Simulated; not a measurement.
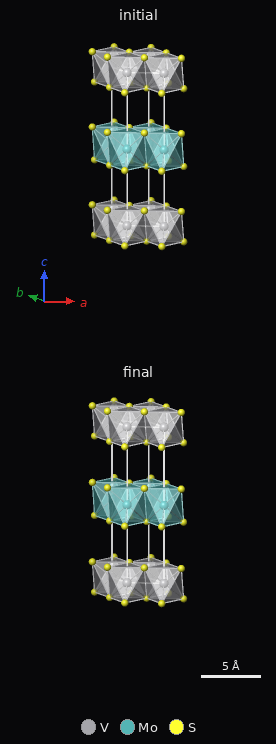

The structure of a crystal of VMoS₄ (a generated structure, set up in P-3m1) before (top) and after (bottom) a relaxation, at one scale.

A polyhedral model of the cell of the calculation, seen slightly off an axis.

Theory: DFT PBE, scalar-relativistic, plane waves, PAW.

Input file:
```yaml
crystal:
  lattice:
    - [3.1969717641, 0.0, 0.0]
    - [-1.5984858821, 2.7686587629, 0.0]
    - [0.0, 0.0, 13.3296038357]
  atoms:
    - { symbol: V, position: [0.0, 0.0, 0.0], spin: 0.61 }
    - { symbol: Mo, position: [0.0, 0.0, 0.5] }
    - { symbol: S, position: [0.6666666667, 0.3333333333, 0.3817356884] }
    - { symbol: S, position: [0.6666666667, 0.3333333333, 0.8901287616] }
    - { symbol: S, position: [0.3333333333, 0.6666666667, 0.1098712384] }
    - { symbol: S, position: [0.3333333333, 0.6666666667, 0.6182643116] }
basis:
  ecutwfc: 420
kpoints:
  mp_grid: { grid: [12, 12, 4] }
hamiltonian:
  xc: pbe
scf:
  occupations: { method: gaussian, width: 0.1 }
output:
  forces: true
  stress: true
  eigenvalues: true
  populations: true
magnetization:
  spin_polarized: true
relax:
  adjacent_minimum: "off"
  f_tol: 0.01
  max_steps: 80
  cell: { stress_tol: 0.05 }
```

Launched with:
```bash
dft run input.yaml --threads 1 --pin off --max-ram 2560MiB --backend cpu --events-out ev --progress --plain --runs-dir out
```

Q: What changed between the two?

A: After 5 accepted moves (6 points after the start) the energy has fallen by 1.7 meV per cell of the calculation. The largest force component goes from 0.063 to 0.001 eV/Å. The pressure goes from −0.14 to 0.01 GPa. The SCF was repeated once at an unchanged geometry on a basis and grid sized afresh for the cell, which shifted the energy by 0.2 meV per cell of the calculation at most. The largest moves relative to the cell, 0.027 Å, are those of S4 and S5. S5 goes along −c. V and Mo stay in place. Cell: a = b 3.197 → 3.188 Å (−0.3 %), c 13.330 → 13.580 Å (+1.9 %). Volume +1.3 %. The space group stays P-3m1 (No. 164). The program noted that the starting moments weren't kept. The run took 9.1 min on 1 thread of Intel(R) Xeon(R) Processor @ 2.70GHz, with other jobs on the host, peak memory 0.74 GiB.

Limits of the set-up: without a dispersion correction the spacing of layers or molecules that only dispersion holds together is unreliable.
